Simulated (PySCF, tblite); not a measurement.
# C12H21AlS, a small molecule taken as a stand-in for a surface group (diamond (111) cage): infrared bands, NMR shifts and core binding energies, part 2 of 2

tblite 0.8.0 and PySCF 2.14.0. Atoms count from 0, parts from 1. Earlier steps stand in the parts before.

## 5. Core holes by ΔSCF: SCAN, X2C

What the job is given:

```
{"job": {"kind": "xps", "holes": 4}, "charge": 0, "multiplicity": 1}
C      0.230158     0.771657    -0.431381
S      1.989110     1.348077    -0.600649
Al     2.965039    -0.347269     0.460931
C      3.657204     0.104373     2.276296
C      3.212808    -2.089909    -0.485001
C     -0.031573     0.250299     0.972550
C     -1.490135    -0.187435     1.097049
C     -1.778603    -1.291408     0.080959
C     -1.515003    -0.762723    -1.328512
C     -0.053079    -0.328655    -1.445477
C     -2.424710     0.433611    -1.605586
C     -2.136221     1.535070    -0.586444
C     -2.399274     1.011175     0.824538
C     -0.674528     1.969381    -0.704493
H      4.161517     1.077914     2.284715
H      4.385798    -0.633596     2.622934
H      2.879668     0.161652     3.046152
H      4.187724    -2.512586    -0.225037
H      2.474257    -2.846839    -0.198612
H      3.178708    -2.017093    -1.578321
H      0.201479     1.026101     1.706315
H      0.635434    -0.608180     1.170918
H     -1.669905    -0.563552     2.110666
H     -2.818042    -1.615023     0.169674
H     -1.140677    -2.156206     0.281004
H     -1.715942    -1.553704    -2.059681
H      0.611350    -1.177802    -1.250885
H      0.154659     0.039850    -2.452011
H     -3.471474     0.128219    -1.539135
H     -2.247230     0.807897    -2.616056
H     -2.784120     2.396035    -0.783403
H     -3.444810     0.711029     0.923738
H     -2.204874     1.798604     1.555899
H     -0.453726     2.764145     0.010645
H     -0.470985     2.356891    -1.704301
```

Method: delta-SCF UKS SCAN, pcX-2 on the ionised atom, pcseg-1 elsewhere, spin-free X2C.

Standard output:

```text
ground state, core basis on atom 0 (C), 340 functions
  cycle   1  E = -1111.60862785  |g| = 8.86e-01
  cycle   2  E = -1111.40446540  |g| = 1.23e+00
  cycle   3  E = -1111.82015572  |g| = 2.25e-01
  cycle   4  E = -1111.83096523  |g| = 7.55e-02
  cycle   5  E = -1111.83232172  |g| = 2.18e-02
  cycle   6  E = -1111.83242281  |g| = 9.37e-03
  cycle   7  E = -1111.83244633  |g| = 1.47e-03
  cycle   8  E = -1111.83244736  |g| = 5.57e-04
  cycle   9  E = -1111.83244807  |g| = 1.19e-04
  E(ground) = -1111.90968473 Eh
hole in C 1s of atom 0
  cycle   1  E = -1100.54491063  |g| = 1.54e+00
  cycle   2  E = -1097.42404128  |g| = 2.81e+00
  cycle   3  E = -1100.87762684  |g| = 6.53e-01
  cycle   4  E = -1101.06660773  |g| = 3.69e-01
  cycle   5  E = -1101.14096827  |g| = 1.27e-01
  cycle   6  E = -1101.14772912  |g| = 3.87e-02
  cycle   7  E = -1101.14852362  |g| = 1.31e-02
  cycle   8  E = -1101.14863389  |g| = 5.60e-03
  cycle   9  E = -1101.14866252  |g| = 2.88e-03
  cycle  10  E = -1101.14867530  |g| = 1.40e-03
  cycle  11  E = -1101.14867666  |g| = 6.99e-04
  cycle  12  E = -1101.14867860  |g| = 2.71e-04
  E(ion) = -1101.22627621 Eh   <S^2> = 0.7851   hole on atom = 1.000   binding energy = 290.710 eV
ground state, core basis on atom 1 (S), 351 functions
  cycle   1  E = -1111.97696895  |g| = 4.05e-01
  cycle   2  E = -1111.97656557  |g| = 5.48e-02
  cycle   3  E = -1111.97479674  |g| = 9.87e-02
  cycle   4  E = -1111.97736025  |g| = 9.85e-03
  cycle   5  E = -1111.97737462  |g| = 5.72e-03
  cycle   6  E = -1111.97738413  |g| = 5.64e-04
  cycle   7  E = -1111.97738266  |g| = 1.28e-04
  E(ground) = -1112.04093007 Eh
hole in S 2p of atom 1
  cycle   1  E = -1105.33822987  |g| = 1.53e+00
  cycle   2  E = -1104.73720552  |g| = 1.58e+00
  cycle   3  E = -1105.63979448  |g| = 5.28e-01
  cycle   4  E = -1105.79078730  |g| = 1.70e-01
  cycle   5  E = -1105.80099140  |g| = 8.57e-02
  cycle   6  E = -1105.80471895  |g| = 1.45e-02
  cycle   7  E = -1105.80478762  |g| = 9.32e-03
  cycle   8  E = -1105.80483512  |g| = 2.35e-03
  cycle   9  E = -1105.80483585  |g| = 1.73e-03
  cycle  10  E = -1105.80483928  |g| = 8.30e-04
  cycle  11  E = -1105.80483930  |g| = 2.45e-04
  E(ion) = -1105.87517868 Eh   <S^2> = 0.7559   hole on atom = 1.001   binding energy = 167.779 eV
  2p3/2 = 167.224 eV   2p1/2 = 168.463 eV
ground state, core basis on atom 5 (C), 340 functions
  cycle   1  E = -1111.83104248  |g| = 6.27e-02
  cycle   2  E = -1111.83065341  |g| = 4.55e-02
  cycle   3  E = -1111.83100653  |g| = 3.10e-02
  cycle   4  E = -1111.83127732  |g| = 8.03e-03
  cycle   5  E = -1111.83129417  |g| = 1.07e-03
  cycle   6  E = -1111.83129549  |g| = 2.37e-04
  E(ground) = -1111.90855258 Eh
hole in C 1s of atom 5
  cycle   1  E = -1100.57551734  |g| = 1.53e+00
  cycle   2  E = -1097.92336063  |g| = 2.61e+00
  cycle   3  E = -1100.97007423  |g| = 5.58e-01
  cycle   4  E = -1101.07110737  |g| = 3.92e-01
  cycle   5  E = -1101.15367626  |g| = 1.22e-01
  cycle   6  E = -1101.15994657  |g| = 4.49e-02
  cycle   7  E = -1101.16097439  |g| = 1.02e-02
  cycle   8  E = -1101.16102824  |g| = 5.31e-03
  cycle   9  E = -1101.16104483  |g| = 2.00e-03
  cycle  10  E = -1101.16104703  |g| = 9.17e-04
  cycle  11  E = -1101.16104783  |g| = 4.20e-04
  E(ion) = -1101.23758095 Eh   <S^2> = 0.7690   hole on atom = 1.000   binding energy = 290.372 eV
ground state, core basis on atom 9 (C), 340 functions
  cycle   1  E = -1111.83056881  |g| = 5.84e-02
  cycle   2  E = -1111.83048725  |g| = 2.63e-02
  cycle   3  E = -1111.83050270  |g| = 2.52e-02
  cycle   4  E = -1111.83065710  |g| = 4.76e-03
  cycle   5  E = -1111.83066280  |g| = 6.82e-04
  cycle   6  E = -1111.83066216  |g| = 1.49e-04
  E(ground) = -1111.90858335 Eh
hole in C 1s of atom 9
  cycle   1  E = -1100.59164417  |g| = 1.52e+00
  cycle   2  E = -1099.18354786  |g| = 2.24e+00
  cycle   3  E = -1101.06562192  |g| = 4.59e-01
  cycle   4  E = -1101.10383109  |g| = 3.65e-01
  cycle   5  E = -1101.17050772  |g| = 9.19e-02
  cycle   6  E = -1101.17394652  |g| = 2.89e-02
  cycle   7  E = -1101.17437474  |g| = 7.48e-03
  cycle   8  E = -1101.17440537  |g| = 3.75e-03
  cycle   9  E = -1101.17441586  |g| = 1.56e-03
  cycle  10  E = -1101.17441627  |g| = 8.17e-04
  cycle  11  E = -1101.17441760  |g| = 2.87e-04
  E(ion) = -1101.25128937 Eh   <S^2> = 0.7690   hole on atom = 1.000   binding energy = 290.000 eV
```

Run time: 3.5 min. Hardware: 1 thread of Intel Xeon Platinum 8488C, shared host; peak memory 1.7 GiB.

Binding energies by hole, beside the orbital energy of the ground state; the difference holds orbital relaxation and, for a density functional, its self-interaction error:

| hole | stands for | environment | ΔSCF (eV; 2p as the shell's mean) | −ε (eV) | ⟨S²⟩ |
| --- | --- | --- | --- | --- | --- |
| C1s on C0 | C0 | carbon bonded to 3 C, S | 290.71 | 274.8 | 0.785 |
| S2p on S1 | S1 | sulfur bonded to C, Al | 167.64 | 156.8 | 0.756 |
| C1s on C5 | C5 | carbon bonded to 2 C, 2 H | 290.37 | 273.9 | 0.769 |
| C1s on C9 | C9 | carbon bonded to 2 C, 2 H | 290.00 | 273.5 | 0.769 |

With the spin-orbit splitting: S1 2p3/2 167.22, 2p1/2 168.46 eV. The table gives each 2p level as the mean over the whole 2p shell (two parts 2p3/2, one part 2p1/2), which differs a little from the single hole in the log.

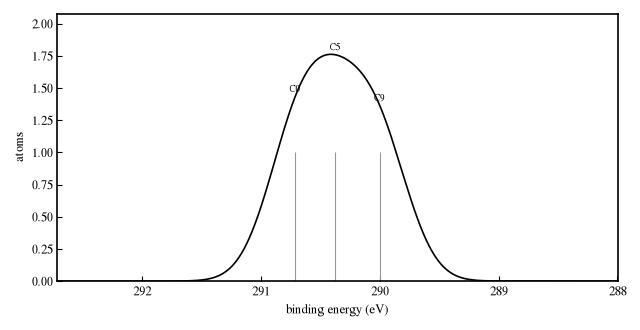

The C1s photoelectron lines, weighted by the number of atoms. Only 3 of the 12 C atoms are covered by sound results. Lines are broadened to a width of 0.60 eV (Gaussian).

## 6. Shielding tensors: CAM-B3LYP/6-31G

Settings changed since step 5:

```diff
@@ -1,2 +1,2 @@
-{"job": {"kind": "xps", "holes": 4}, "charge": 0, "multiplicity": 1}
+{"job": {"kind": "nmr", "xc": "CAM-B3LYP", "basis": "6-31G", "pop": true}, "charge": 0, "multiplicity": 1}
 C      0.230158     0.771657    -0.431381
```

Level: GIAO CAM-B3LYP/6-31G NMR shielding, non-relativistic, gas phase.

Standard output:

```text
coarse grid: 29304 points
cycle   1  E = -1110.1828271007  dE =  2.521e+00  |g| = 5.497e-01  |ddm| = 5.293e+00
cycle   2  E = -1110.2241922104  dE = -4.137e-02  |g| = 4.399e-01  |ddm| = 1.293e+00
cycle   3  E = -1110.2777282534  dE = -5.354e-02  |g| = 3.533e-02  |ddm| = 5.572e-01
cycle   4  E = -1110.2780694582  dE = -3.412e-04  |g| = 2.001e-02  |ddm| = 9.544e-02
cycle   5  E = -1110.2781933894  dE = -1.239e-04  |g| = 1.747e-03  |ddm| = 3.307e-02
cycle   6  E = -1110.2781948883  dE = -1.499e-06  |g| = 8.005e-04  |ddm| = 6.298e-03
final grid: 270944 points
cycle   7  E = -1110.1493962272  dE = -3.696e-05  |g| = 5.276e-03  |ddm| = 3.246e-02
cycle   8  E = -1110.1493968911  dE = -6.639e-07  |g| = 5.201e-03  |ddm| = 1.214e-02
cycle   9  E = -1110.1494039771  dE = -7.086e-06  |g| = 4.369e-04  |ddm| = 6.723e-03
cycle  10  E = -1110.1494040243  dE = -4.717e-08  |g| = 2.165e-04  |ddm| = 1.053e-03
cycle  11  E = -1110.1494040378  dE = -1.355e-08  |g| = 2.987e-05  |ddm| = 3.604e-04
cycle  12  E = -1110.1494040382  dE = -3.351e-10  |g| = 1.294e-05  |ddm| = 8.445e-05
converged SCF energy = -1110.1494040382

GIAO shielding tensors (ppm)
atom      isotropic    diamagn.    paramagn.     s11        s22        s33       span
  0 C      149.706     242.061     -92.355    128.402    138.166    182.552     54.150
  1 S      548.612    1059.912    -511.300    379.113    430.665    836.059    456.945
  2 Al     338.722     796.469    -457.747    265.552    350.997    399.616    134.063
  3 C      195.790     246.435     -50.645    180.935    196.881    209.554     28.619
  4 C      195.367     247.678     -52.312    185.766    193.605    206.729     20.962
  5 C      139.256     244.566    -105.310    116.929    143.668    157.172     40.243
  6 C      168.163     237.500     -69.337    162.908    166.917    174.666     11.757
  7 C      162.730     242.212     -79.483    158.730    158.957    170.502     11.773
  8 C      169.086     237.985     -68.899    164.779    167.393    175.087     10.308
  9 C      148.166     243.729     -95.562    139.606    142.228    162.666     23.060
 10 C      163.160     242.203     -79.044    160.054    160.317    169.108      9.054
 11 C      169.562     238.094     -68.532    164.888    167.723    176.075     11.187
 12 C      163.469     241.963     -78.494    160.180    160.635    169.591      9.411
 13 C      152.780     241.789     -89.008    145.019    147.112    166.210     21.191
 14 H       32.716      28.984       3.731     28.137     30.394     39.616     11.480
 15 H       32.889      28.486       4.402     27.891     30.076     40.698     12.807
 16 H       32.880      30.115       2.765     28.189     31.883     38.568     10.378
 17 H       32.941      28.604       4.337     27.998     29.746     41.078     13.079
 18 H       32.869      30.633       2.236     28.483     31.632     38.492     10.009
 19 H       32.532      29.849       2.683     27.827     31.411     38.359     10.532
 20 H       30.014      33.132      -3.119     26.054     30.984     33.003      6.949
 21 H       32.255      34.695      -2.440     27.178     32.342     37.243     10.065
 22 H       31.112      30.943       0.170     26.800     28.143     38.393     11.592
 23 H       31.241      32.267      -1.025     27.877     28.087     37.761      9.884
 24 H       31.393      30.683       0.710     27.699     29.548     36.933      9.234
 25 H       31.037      31.118      -0.081     26.760     27.815     38.535     11.774
 26 H       30.778      33.361      -2.583     25.161     30.619     36.554     11.392
 27 H       30.378      33.005      -2.627     26.591     30.412     34.132      7.541
 28 H       31.223      31.659      -0.436     27.717     28.014     37.939     10.222
 29 H       31.108      30.879       0.229     27.679     28.110     37.535      9.856
 30 H       31.025      31.094      -0.068     26.784     27.181     39.111     12.327
 31 H       31.228      31.772      -0.544     27.743     27.987     37.954     10.211
 32 H       31.166      30.599       0.566     27.608     28.460     37.430      9.822
 33 H       30.786      31.511      -0.725     26.344     30.678     35.335      8.991
 34 H       30.790      31.947      -1.157     26.368     30.413     35.588      9.220
```

Run time: 95 s. Hardware: 1 thread of Intel Xeon Platinum 8488C, shared host; peak memory 1.5 GiB.

In short: δ C5 61.0, C9 52.1, C0 50.6, C13 47.5, H20 3.12, H27 2.75 ppm.

## 7. Comparing the runs: NMR shifts

Shifts (ppm) of some atoms, chosen among heavy atoms and hydrogens apart, with basis size and wall time:

| run | C9 | C8 | C11 | C4 | C3 | H33 | H34 | functions | time |
| --- | --- | --- | --- | --- | --- | --- | --- | --- | --- |
| PBE0/pcSseg-1 | 54.8 | 34.0 | 33.6 | 0.7 | 0.3 | 2.03 | 1.98 | 357 | 3.2 min |
| CAM-B3LYP/6-31G | 52.1 | 31.2 | 30.7 | 4.9 | 4.5 | 2.34 | 2.34 | 176 | 95 s |

## 8. Outcome

What follows sums up all 2 parts.

```
                                                     quantity                                                                                            value
                    strongest single infrared mode (GFN2-xTB)                                                                                         636 cm⁻¹
                       13C shifts against TMS (PBE0/pcSseg-1)                         63.6, 54.8, 52.9, 49.4, 39.5, 39.1, 38.8, 34.8, 34.0, 33.6, 0.7, 0.3 ppm
                        1H shifts against TMS (PBE0/pcSseg-1)  2.89, 2.45, 2.27, 2.03, 1.98, 1.92, 1.91, 1.88, 1.79, 1.77, 1.71, 1.70, 1.69, 1.61 ppm and more
                       33S shifts against CS2 (PBE0/pcSseg-1)                                                                                           28 ppm
                    27Al shifts against AlH4- (PBE0/pcSseg-1)                                                                                        212.7 ppm
C1s binding energies, SCAN/pcX-2 (standing for 3 of 12 atoms)                                                               C0 290.71, C5 290.37, C9 290.00 eV
                             S2p binding energies, SCAN/pcX-2                                                                                     S1 167.64 eV
                                     range of the shift of C3                                                                                   0.3 to 4.5 ppm
```

What this shows: No mode is imaginary at GFN2-xTB; the softest lies at 23 cm⁻¹. At PBE0/pcSseg-1: The widest tensor belongs to S1: span 458 ppm, with a paramagnetic part of -585 ppm. The C1s levels kept as sound span 0.71 eV, from C9 (carbon bonded to 2 C, 2 H) up to C0 (carbon bonded to 3 C, S). Only 3 of the 12 C atoms are covered by sound results. Among the atoms with a shift in every run: In ppm, C3 moves most: its shift spreads over 4.2 ppm, from 0.3 (PBE0/pcSseg-1) to 4.5 (CAM-B3LYP/6-31G). A capped cluster stands for the solid here, so long-range fields and strain are missing, and bands or shifts of the capping hydrogens have no counterpart in it.
